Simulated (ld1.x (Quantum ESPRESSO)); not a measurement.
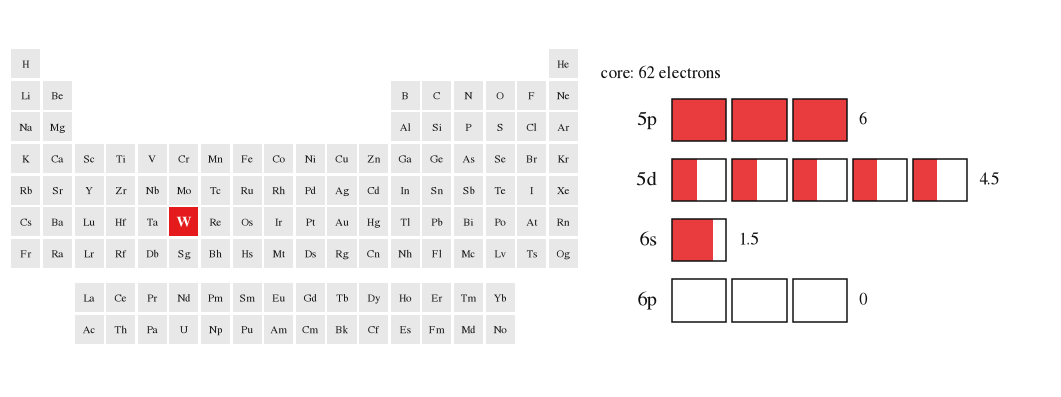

Left, the place of tungsten in the periodic table; right, the valence shells of the reference configuration: a box for each of the 2l + 1 orbitals, shaded by the share of the shell that is filled, with the electron count at the right.

**Pseudopotential generation: W (part 1 of 2)**

Tungsten (W, Z = 74), core [Kr] 4d10 4f14 5s2, reference valence 5p6 5d4.5 6s1.5 6p0, valence charge 12. Computed at this level: TM potential, PBE, fully relativistic, made with ld1.x (Quantum ESPRESSO) 7.5.

## Input file
```
 &input
   title='W', zed=74., rel=2, dft='PBE', iswitch=3,
   config='[Xe] 4f14 5d4.5 6s1.5 6p0', rel_dist='average',
   nld=5, rlderiv=2.40, eminld=-5.0, emaxld=5.0, deld=0.02
 /
 &inputp
   pseudotype=2, tm=.true., lloc=-2, rcloc=1.50,
   nlcc=.false.,
   file_pseudopw='W.UPF', file_wfcaegen='ae.wfc', file_wfcncgen='nc.wfc', file_beta='beta', file_chi='chi'
 /
3
6S  1  0   1.50   0.00  2.00  2.00  0.0
5P  2  1   6.00   0.00  1.85  1.85  0.0
5D  3  2   4.50   0.00  2.20  2.20  0.0
 &test
   configts(1)='5p6 5d4.5 6s1.5 6p0'
 /
```

## Input of the test run
```
 &input
   title='W', zed=74., rel=2, dft='PBE', iswitch=2,
   config='[Xe] 4f14 5d4.5 6s1.5 6p0', rel_dist='average'
 /
 &test
   file_pseudo='W.UPF', nconf=8,
   configts(1)='5p6 5d4.5 6s1.5 6p0',
   configts(2)='5p6 5d4 6s2 6p0',
   configts(3)='5p6 5d4 6s1 6p0',
   configts(4)='5p6 5d4 6s0 6p0',
   configts(5)='5p6 5d5 6s1 6p0',
   configts(6)='5p6 5d4 6s0 6p2',
   configts(7)='5p6 5d5 6s0 6p0',
   configts(8)='5p6 5d4 6s1.5 6p0'
 /
```

Hardware: 1 CPU thread, shared host.

Launched with:
```bash
ld1.x < W.in > W.out
```

## The program's output
```
     Program LD1 v.7.5
     --------------------------- All-electron run ----------------------------

     W
     dirac relativistic calculation

     atomic number is 74.00
     dft =PBE   lsd =0 sic =0 latt =0  beta=0.20 tr2=1.0E-14
     Exchange-correlation= PBE
                           (   1   4   3   4   0   0   0)
     mesh =1273 r(mesh) =  99.08072 a.u. xmin = -7.00 dx = 0.01250
     1 Ry =  13.60569312 eV, c = 137.03599908

     n l j   nl                  e(Ry)          e(Ha)          e(eV)
     Spin orbit split results
     1 0 0.5 1S 1( 2.00)     -5100.7293     -2550.3647    -69398.9578
     2 0 0.5 2S 1( 2.00)      -879.6887      -439.8443    -11968.7740
     2 1 0.5 2P 1( 2.00)      -841.1240      -420.5620    -11444.0755
     2 1 1.5 2P 1( 4.00)      -741.6883      -370.8442    -10091.1837
     3 0 0.5 3S 1( 2.00)      -202.5252      -101.2626     -2755.4954
     3 1 0.5 3P 1( 2.00)      -185.3718       -92.6859     -2522.1125
     3 1 1.5 3P 1( 4.00)      -163.8699       -81.9350     -2229.5640
     4 0 0.5 4S 1( 2.00)       -41.7190       -20.8595      -567.6166
     4 1 0.5 4P 1( 2.00)       -34.6082       -17.3041      -470.8681
     4 1 1.5 4P 1( 4.00)       -29.6255       -14.8128      -403.0761
     3 2 1.5 3D 1( 4.00)      -135.0315       -67.5158     -1837.1978
     3 2 2.5 3D 1( 6.00)      -130.3564       -65.1782     -1773.5889
     5 0 0.5 5S 1( 2.00)        -5.7238        -2.8619       -77.8767
     5 1 0.5 5P 1( 2.00)        -3.6239        -1.8120       -49.3061
     5 1 1.5 5P 1( 4.00)        -2.9055        -1.4527       -39.5313
     4 2 1.5 4D 1( 4.00)       -17.9584        -8.9792      -244.3366
     4 2 2.5 4D 1( 6.00)       -17.0405        -8.5202      -231.8473
     4 3 2.5 4F 1( 6.00)        -2.4496        -1.2248       -33.3280
     4 3 3.5 4F 1( 8.00)        -2.2852        -1.1426       -31.0911
     5 2 1.5 5D 1( 1.80)        -0.3159        -0.1579        -4.2977
     5 2 2.5 5D 1( 2.70)        -0.2647        -0.1324        -3.6018
     6 0 0.5 6S 1( 1.50)        -0.3984        -0.1992        -5.4199
     6 1 0.5 6P 1( 0.00)        -0.1155        -0.0578        -1.5716
     6 1 1.5 6P 1( 0.00)        -0.0833        -0.0417        -1.1339
     Averaged results
     1 0     1S 1( 2.00)     -5100.7293     -2550.3647    -69398.9578
     2 0     2S 1( 2.00)      -879.6887      -439.8443    -11968.7740
     2 1     2P 1( 6.00)      -774.8336      -387.4168    -10542.1476
     3 0     3S 1( 2.00)      -202.5252      -101.2626     -2755.4954
     3 1     3P 1( 6.00)      -171.0372       -85.5186     -2327.0802
     4 0     4S 1( 2.00)       -41.7190       -20.8595      -567.6166
     4 1     4P 1( 6.00)       -31.2864       -15.6432      -425.6734
     3 2     3D 1(10.00)      -132.2264       -66.1132     -1799.0325
     5 0     5S 1( 2.00)        -5.7238        -2.8619       -77.8767
     5 1     5P 1( 6.00)        -3.1450        -1.5725       -42.7895
     4 2     4D 1(10.00)       -17.4076        -8.7038      -236.8430
     4 3     4F 1(14.00)        -2.3556        -1.1778       -32.0498
     5 2     5D 1( 4.50)        -0.2852        -0.1426        -3.8802
     6 0     6S 1( 1.50)        -0.3984        -0.1992        -5.4199
     6 1     6P 1( 0.00)        -0.0941        -0.0470        -1.2798

     final scf error:  6.2E-15 reached in  25 iterations

     Etot =  -32331.708423 Ry,  -16165.854211 Ha, -439895.302945 eV

     Ekin =   36436.001833 Ry,   18218.000916 Ha,  495737.059562 eV
     Encl =  -80775.830447 Ry,  -40387.915223 Ha,-1099011.160813 eV
     Eh   =   12658.372999 Ry,    6329.186499 Ha,  172225.938457 eV
     Exc  =    -650.252807 Ry,    -325.126404 Ha,   -8847.140151 eV

     normalization and overlap integrals

     s(1S/1S) =  1.000000  <r> =   0.0183  <r2> =    0.0005  r(max) =   0.0115
     s(2S/2S) =  1.000000  <r> =   0.0769  <r2> =    0.0071  r(max) =   0.0661
     s(2P/2P) =  1.000000  <r> =   0.0637  <r2> =    0.0050  r(max) =   0.0496
     s(2P/2P) =  1.000000  <r> =   0.0716  <r2> =    0.0062  r(max) =   0.0555
     s(3S/3S) =  1.000000  <r> =   0.2005  <r2> =    0.0461  r(max) =   0.1865
     s(3P/3P) =  1.000000  <r> =   0.1906  <r2> =    0.0423  r(max) =   0.1731
     s(3P/3P) =  1.000000  <r> =   0.2053  <r2> =    0.0489  r(max) =   0.1865
     s(4S/4S) =  1.000000  <r> =   0.4494  <r2> =    0.2282  r(max) =   0.4204
     s(4P/4P) =  1.000000  <r> =   0.4546  <r2> =    0.2355  r(max) =   0.4204
     s(4P/4P) =  1.000000  <r> =   0.4878  <r2> =    0.2709  r(max) =   0.4531
     s(3D/3D) =  1.000000  <r> =   0.1797  <r2> =    0.0379  r(max) =   0.1471
     s(3D/3D) =  1.000000  <r> =   0.1842  <r2> =    0.0397  r(max) =   0.1508
     s(5S/5S) =  1.000000  <r> =   1.0689  <r2> =    1.2848  r(max) =   0.9593
     s(5P/5P) =  1.000000  <r> =   1.1795  <r2> =    1.5785  r(max) =   1.0340
     s(5P/5P) =  1.000000  <r> =   1.2853  <r2> =    1.8773  r(max) =   1.1145
     s(4D/4D) =  1.000000  <r> =   0.5048  <r2> =    0.2955  r(max) =   0.4475
     s(4D/4D) =  1.000000  <r> =   0.5162  <r2> =    0.3088  r(max) =   0.4588
     s(4F/4F) =  1.000000  <r> =   0.6032  <r2> =    0.4573  r(max) =   0.4257
     s(4F/4F) =  1.000000  <r> =   0.6129  <r2> =    0.4731  r(max) =   0.4310
     s(5D/5D) =  1.000000  <r> =   2.0676  <r2> =    5.2716  r(max) =   1.4858
     s(5D/5D) =  1.000000  <r> =   2.1783  <r2> =    5.8951  r(max) =   1.5234
     s(6S/6S) =  1.000000  <r> =   3.2278  <r2> =   11.9358  r(max) =   2.6736
     s(6P/6P) =  1.000000  <r> =   4.5905  <r2> =   24.8437  r(max) =   3.5642
     s(6P/6P) =  1.000000  <r> =   5.1759  <r2> =   31.6430  r(max) =   3.9886

     ------------------------ End of All-electron run ------------------------

     --------------------- Generating NC pseudopotential ---------------------

      Generating local potential from pseudized AE potential:
      Matching radius rcloc =   1.5000
      Enforcing V''(0)=0 (lloc=-2)

      Local pseudo, rcloc= 1.486 Estimated cut-off energy=    14.45 Ry

     Fully relativistic calculation: |psi|^2

     Wfc 6S LC norm =  0.99995414 SC norm =  0.00004297 missing  0.00000289

     Wfc 5P LC norm =  0.99965136 SC norm =  0.00034856 missing  0.00000008

     Wfc 5P LC norm =  0.99970344 SC norm =  0.00029611 missing  0.00000045

     Wfc 5D LC norm =  0.99987767 SC norm =  0.00012229 missing  0.00000004

     Wfc 5D LC norm =  0.99988862 SC norm =  0.00010586 missing  0.00000552

      Wfc   6S  rcut= 2.006  Using Troullier-Martins method

      Wfc   5P  rcut= 1.861  Using Troullier-Martins method

      Wfc   5P  rcut= 1.861  Using Troullier-Martins method

      Wfc   5D  rcut= 2.217  Using Troullier-Martins method

      Wfc   5D  rcut= 2.217  Using Troullier-Martins method

     ------------------- End of pseudopotential generation -------------------

     --------------------------- All-electron run ----------------------------

     W
     dirac relativistic calculation

     atomic number is 74.00
     dft =PBE   lsd =0 sic =0 latt =0  beta=0.20 tr2=1.0E-14
     Exchange-correlation= PBE
                           (   1   4   3   4   0   0   0)
     mesh =1273 r(mesh) =  99.08072 a.u. xmin = -7.00 dx = 0.01250
     1 Ry =  13.60569312 eV, c = 137.03599908

     n l j   nl                  e(Ry)          e(Ha)          e(eV)
     Spin orbit split results
     1 0 0.5 1S 1( 2.00)     -5100.7293     -2550.3647    -69398.9578
     2 0 0.5 2S 1( 2.00)      -879.6887      -439.8443    -11968.7740
     2 1 0.5 2P 1( 2.00)      -841.1240      -420.5620    -11444.0755
     2 1 1.5 2P 1( 4.00)      -741.6883      -370.8442    -10091.1837
     3 0 0.5 3S 1( 2.00)      -202.5252      -101.2626     -2755.4954
     3 1 0.5 3P 1( 2.00)      -185.3718       -92.6859     -2522.1125
     3 1 1.5 3P 1( 4.00)      -163.8699       -81.9350     -2229.5640
     4 0 0.5 4S 1( 2.00)       -41.7190       -20.8595      -567.6166
     4 1 0.5 4P 1( 2.00)       -34.6082       -17.3041      -470.8681
     4 1 1.5 4P 1( 4.00)       -29.6255       -14.8128      -403.0761
     3 2 1.5 3D 1( 4.00)      -135.0315       -67.5158     -1837.1978
     3 2 2.5 3D 1( 6.00)      -130.3564       -65.1782     -1773.5889
     5 0 0.5 5S 1( 2.00)        -5.7238        -2.8619       -77.8767
     5 1 0.5 5P 1( 2.00)        -3.6239        -1.8120       -49.3061
     5 1 1.5 5P 1( 4.00)        -2.9055        -1.4527       -39.5313
     4 2 1.5 4D 1( 4.00)       -17.9584        -8.9792      -244.3366
     4 2 2.5 4D 1( 6.00)       -17.0405        -8.5202      -231.8473
     4 3 2.5 4F 1( 6.00)        -2.4496        -1.2248       -33.3280
     4 3 3.5 4F 1( 8.00)        -2.2852        -1.1426       -31.0911
     5 2 1.5 5D 1( 1.80)        -0.3159        -0.1579        -4.2977
     5 2 2.5 5D 1( 2.70)        -0.2647        -0.1324        -3.6018
     6 0 0.5 6S 1( 1.50)        -0.3984        -0.1992        -5.4199
     6 1 0.5 6P 1( 0.00)        -0.1155        -0.0578        -1.5716
     6 1 1.5 6P 1( 0.00)        -0.0833        -0.0417        -1.1339
     Averaged results
     1 0     1S 1( 2.00)     -5100.7293     -2550.3647    -69398.9578
     2 0     2S 1( 2.00)      -879.6887      -439.8443    -11968.7740
     2 1     2P 1( 6.00)      -774.8336      -387.4168    -10542.1476
     3 0     3S 1( 2.00)      -202.5252      -101.2626     -2755.4954
     3 1     3P 1( 6.00)      -171.0372       -85.5186     -2327.0802
     4 0     4S 1( 2.00)       -41.7190       -20.8595      -567.6166
     4 1     4P 1( 6.00)       -31.2864       -15.6432      -425.6734
     3 2     3D 1(10.00)      -132.2264       -66.1132     -1799.0325
     5 0     5S 1( 2.00)        -5.7238        -2.8619       -77.8767
     5 1     5P 1( 6.00)        -3.1450        -1.5725       -42.7895
     4 2     4D 1(10.00)       -17.4076        -8.7038      -236.8430
     4 3     4F 1(14.00)        -2.3556        -1.1778       -32.0498
     5 2     5D 1( 4.50)        -0.2852        -0.1426        -3.8802
     6 0     6S 1( 1.50)        -0.3984        -0.1992        -5.4199
     6 1     6P 1( 0.00)        -0.0941        -0.0470        -1.2798

     final scf error:  6.2E-15 reached in  25 iterations

     Etot =  -32331.708423 Ry,  -16165.854211 Ha, -439895.302945 eV

     Ekin =   36436.001833 Ry,   18218.000916 Ha,  495737.059562 eV
     Encl =  -80775.830447 Ry,  -40387.915223 Ha,-1099011.160813 eV
     Eh   =   12658.372999 Ry,    6329.186499 Ha,  172225.938457 eV
     Exc  =    -650.252807 Ry,    -325.126404 Ha,   -8847.140151 eV

     normalization and overlap integrals

     s(1S/1S) =  1.000000  <r> =   0.0183  <r2> =    0.0005  r(max) =   0.0115
     s(2S/2S) =  1.000000  <r> =   0.0769  <r2> =    0.0071  r(max) =   0.0661
     s(2P/2P) =  1.000000  <r> =   0.0637  <r2> =    0.0050  r(max) =   0.0496
     s(2P/2P) =  1.000000  <r> =   0.0716  <r2> =    0.0062  r(max) =   0.0555
     s(3S/3S) =  1.000000  <r> =   0.2005  <r2> =    0.0461  r(max) =   0.1865
     s(3P/3P) =  1.000000  <r> =   0.1906  <r2> =    0.0423  r(max) =   0.1731
     s(3P/3P) =  1.000000  <r> =   0.2053  <r2> =    0.0489  r(max) =   0.1865
     s(4S/4S) =  1.000000  <r> =   0.4494  <r2> =    0.2282  r(max) =   0.4204
     s(4P/4P) =  1.000000  <r> =   0.4546  <r2> =    0.2355  r(max) =   0.4204
     s(4P/4P) =  1.000000  <r> =   0.4878  <r2> =    0.2709  r(max) =   0.4531
     s(3D/3D) =  1.000000  <r> =   0.1797  <r2> =    0.0379  r(max) =   0.1471
     s(3D/3D) =  1.000000  <r> =   0.1842  <r2> =    0.0397  r(max) =   0.1508
     s(5S/5S) =  1.000000  <r> =   1.0689  <r2> =    1.2848  r(max) =   0.9593
     s(5P/5P) =  1.000000  <r> =   1.1795  <r2> =    1.5785  r(max) =   1.0340
     s(5P/5P) =  1.000000  <r> =   1.2853  <r2> =    1.8773  r(max) =   1.1145
     s(4D/4D) =  1.000000  <r> =   0.5048  <r2> =    0.2955  r(max) =   0.4475
     s(4D/4D) =  1.000000  <r> =   0.5162  <r2> =    0.3088  r(max) =   0.4588
     s(4F/4F) =  1.000000  <r> =   0.6032  <r2> =    0.4573  r(max) =   0.4257
     s(4F/4F) =  1.000000  <r> =   0.6129  <r2> =    0.4731  r(max) =   0.4310
     s(5D/5D) =  1.000000  <r> =   2.0676  <r2> =    5.2716  r(max) =   1.4858
     s(5D/5D) =  1.000000  <r> =   2.1783  <r2> =    5.8951  r(max) =   1.5234
     s(6S/6S) =  1.000000  <r> =   3.2278  <r2> =   11.9358  r(max) =   2.6736
     s(6P/6P) =  1.000000  <r> =   4.5905  <r2> =   24.8437  r(max) =   3.5642
     s(6P/6P) =  1.000000  <r> =   5.1759  <r2> =   31.6430  r(max) =   3.9886

     ------------------------ End of All-electron run ------------------------

     Computing logarithmic derivative in   2.40417
     Computing logarithmic derivative in   2.40417
     Computing the partial wave expansion
     R is outside the sphere for l=    0 j= 0.50
     R is outside the sphere for l=    1 j= 0.50
     R is outside the sphere for l=    1 j= 1.50
     R is outside the sphere for l=    2 j= 1.50
     R is outside the sphere for l=    2 j= 2.50

     ---------------------- Testing the pseudopotential ----------------------

     W
     dirac relativistic calculation

     atomic number is 74.00   valence charge is 12.00
     dft =PBE   lsd =0 sic =0 latt =0  beta=0.20 tr2=1.0E-14
     mesh =1273 r(mesh) =  99.08072 xmin = -7.00 dx = 0.01250

     n l  j  nl             e AE (Ry)       e PS (Ry)    De AE-PS (Ry)
     2 1 0.5 5P   1( 2.00)       -3.62393       -3.62393       -0.00000
     2 1 1.5 5P   1( 4.00)       -2.90549       -2.90550        0.00000
     3 2 1.5 5D   1( 1.80)       -0.31587       -0.31587       -0.00000
     3 2 2.5 5D   1( 2.70)       -0.26473       -0.26473        0.00000
     1 0 0.5 6S   1( 1.50)       -0.39836       -0.39836       -0.00000
     3 1 0.5 6P   1( 0.00)       -0.11551       -0.12477        0.00926  !
     3 1 1.5 6P   1( 0.00)       -0.08334       -0.08310       -0.00024

     eps = 6.0E-15  iter = 14

     Etot =  -32331.708423 Ry,  -16165.854211 Ha, -439895.302945 eV
     Etotps =   -91.782618 Ry,     -45.891309 Ha,   -1248.766131 eV

     Ekin =      35.925529 Ry,      17.962764 Ha,     488.791718 eV
     Encl =    -192.072067 Ry,     -96.036034 Ha,   -2613.273607 eV
     Ehrt =      74.400169 Ry,      37.200085 Ha,    1012.265873 eV
     Ecxc =     -11.274632 Ry,      -5.637316 Ha,    -153.399181 eV
     Epseu=       1.238384 Ry,       0.619192 Ha,      16.849067 eV

     ---------------------- End of pseudopotential test ----------------------
```

## Output of the test run (extracts)
```
     ---------------------- Testing the pseudopotential ----------------------

     W
     dirac relativistic calculation

     atomic number is 74.00   valence charge is 12.00
     dft =PBE   lsd =0 sic =0 latt =0  beta=0.20 tr2=1.0E-14
     mesh =1273 r(mesh) =  99.08072 xmin = -7.00 dx = 0.01250

     n l  j  nl             e AE (Ry)       e PS (Ry)    De AE-PS (Ry)
     2 1 0.5 5P   1( 2.00)       -3.62393       -3.62393       -0.00000
     2 1 1.5 5P   1( 4.00)       -2.90549       -2.90550        0.00000
     3 2 1.5 5D   1( 1.80)       -0.31587       -0.31587       -0.00000
     3 2 2.5 5D   1( 2.70)       -0.26473       -0.26473        0.00000
     1 0 0.5 6S   1( 1.50)       -0.39836       -0.39836       -0.00000
     3 1 0.5 6P   1( 0.00)       -0.11551       -0.12477        0.00926  !
     3 1 1.5 6P   1( 0.00)       -0.08334       -0.08310       -0.00024

     eps = 3.3E-15  iter = 15

     Etot =  -32331.708423 Ry,  -16165.854211 Ha, -439895.302944 eV
     Etotps =   -91.782618 Ry,     -45.891309 Ha,   -1248.766132 eV

     Ekin =      35.925529 Ry,      17.962764 Ha,     488.791718 eV
     Encl =    -192.072068 Ry,     -96.036034 Ha,   -2613.273610 eV
     Ehrt =      74.400169 Ry,      37.200085 Ha,    1012.265874 eV
     Ecxc =     -11.274632 Ry,      -5.637316 Ha,    -153.399182 eV
     Epseu=       1.238384 Ry,       0.619192 Ha,      16.849067 eV

     ---------------------- End of pseudopotential test ----------------------

     ---------------------- Testing the pseudopotential ----------------------

     W
     dirac relativistic calculation

     atomic number is 74.00   valence charge is 12.00
     dft =PBE   lsd =0 sic =0 latt =0  beta=0.20 tr2=1.0E-14
     mesh =1273 r(mesh) =  99.08072 xmin = -7.00 dx = 0.01250

     n l  j  nl             e AE (Ry)       e PS (Ry)    De AE-PS (Ry)
     2 1 0.5 5P   1( 2.00)       -3.69516       -3.69848        0.00332
     2 1 1.5 5P   1( 4.00)       -2.97347       -2.97615        0.00268
     3 2 1.5 5D   1( 1.60)       -0.36228       -0.36295        0.00067
     3 2 2.5 5D   1( 2.40)       -0.30876       -0.30934        0.00058
     1 0 0.5 6S   1( 2.00)       -0.42022       -0.42004       -0.00018
     3 1 0.5 6P   1( 0.00)       -0.12637       -0.13696        0.01059  !
     3 1 1.5 6P   1( 0.00)       -0.09123       -0.09103       -0.00019

     eps = 9.9E-15  iter = 24

     Etot =  -32331.759351 Ry,  -16165.879676 Ha, -439895.995857 eV
     Etotps =   -91.833354 Ry,     -45.916677 Ha,   -1249.456434 eV
     dEtot_ae =      -0.050928 Ry
     dEtot_ps =      -0.050736 Ry,   Delta E=      -0.000192 Ry

     Ekin =      35.131476 Ry,      17.565738 Ha,     477.988075 eV
     Encl =    -191.028319 Ry,     -95.514160 Ha,   -2599.072688 eV
     Ehrt =      73.706696 Ry,      36.853348 Ha,    1002.830687 eV
     Ecxc =     -11.171697 Ry,      -5.585849 Ha,    -151.998683 eV
     Epseu=       1.528491 Ry,       0.764245 Ha,      20.796175 eV

     ---------------------- End of pseudopotential test ----------------------

     ---------------------- Testing the pseudopotential ----------------------

     W
     dirac relativistic calculation

     atomic number is 74.00   valence charge is 12.00
     dft =PBE   lsd =0 sic =0 latt =0  beta=0.20 tr2=1.0E-14
     mesh =1273 r(mesh) =  99.08072 xmin = -7.00 dx = 0.01250

     n l  j  nl             e AE (Ry)       e PS (Ry)    De AE-PS (Ry)
     2 1 0.5 5P   1( 2.00)       -4.24626       -4.24709        0.00083
     2 1 1.5 5P   1( 4.00)       -3.52539       -3.52610        0.00071
     3 2 1.5 5D   1( 1.60)       -0.89651       -0.89665        0.00014
     3 2 2.5 5D   1( 2.40)       -0.83933       -0.83944        0.00011
     1 0 0.5 6S   1( 1.00)       -0.89527       -0.89493       -0.00034
     3 1 0.5 6P   1( 0.00)       -0.54287       -0.56006        0.01719  !
     3 1 1.5 6P   1( 0.00)       -0.48500       -0.48444       -0.00056

     eps = 1.3E-15  iter = 26

     Etot =  -32331.106060 Ry,  -16165.553030 Ha, -439887.107376 eV
     Etotps =   -91.180269 Ry,     -45.590135 Ha,   -1240.570760 eV
     dEtot_ae =       0.602363 Ry
     dEtot_ps =       0.602349 Ry,   Delta E=       0.000014 Ry

     Ekin =      35.601188 Ry,      17.800594 Ha,     484.378838 eV
     Encl =    -184.543586 Ry,     -92.271793 Ha,   -2510.843397 eV
     Ehrt =      67.460206 Ry,      33.730103 Ha,     917.842857 eV
     Ecxc =     -10.812351 Ry,      -5.406175 Ha,    -147.109523 eV
     Epseu=       1.114274 Ry,       0.557137 Ha,      15.160465 eV

     ---------------------- End of pseudopotential test ----------------------
```

(Continued in part 2.) Outcome of the run: generated, with a ghost state.

Cost: the run behind this needed 3 s (wall time) on one thread (processor not recorded).
